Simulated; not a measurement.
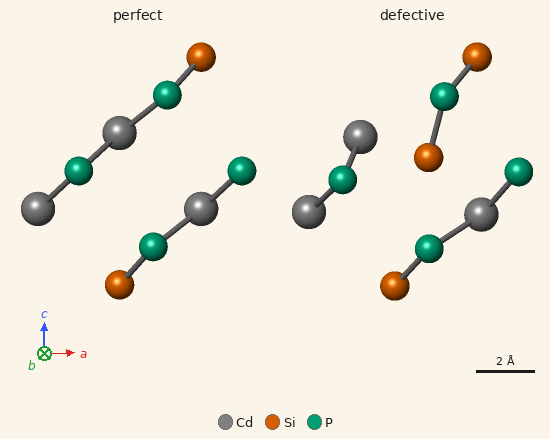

Left: perfect CdSiP₂. Right: the same region with one point defect, after relaxing the atoms in a supercell of 64 sites. The picture is a ball-and-stick view of the atoms within 4.6 Å of one point, in a slice 3.4 Å thick across the line of sight, seen along the b axis.

These are results of DFT, PBEsol, PAW, plane waves, not measurements. Set-up: plane-wave cutoff 420 eV; k-point mesh 1 × 1 × 1; mesh shifted by (0.25, 0.25, 0.25); collinear spin. Fermi-Dirac smearing of 0.01 eV. A uniform background neutralises the charged cell. The axes drawn are those of the host's conventional cell.

Which defect is it?

Answer. An extra silicon atom is put between the host's atoms (an interstitial).

The charge state of the cell is +1.

How does the lattice respond?

Answer. The Si atom starts with 2 Cd at 2.38 to 2.39 Å, 2 Si at 2.39 Å, 5 P at 2.58 to 2.83 Å around its place and ends with 2 P at 2.31 Å, 2 Cd at 2.51 to 2.74 Å. Of the host's atoms, a cadmium atom moves furthest from its site, by 1.20 Å. The Si atom itself moves 0.94 Å from where it was put. The cell's net moment is 1.00 μB.

Limits of the set-up: the cell is charged, on a uniform background, and energies carry no finite-size correction.

The PBEsol relaxation behind this (65 atoms in its input) needed 15 s of wall time on one NVIDIA GB200 GPU, with 8 threads of Arm Neoverse V2. The command was `dft run in.yaml --threads 8 --pin off --max-ram 118750MiB --runs-dir r --events-out ev --progress --plain --backend cuda --devices 0, --max-vram 170GiB`. The machine was shared, and the program was a development build.
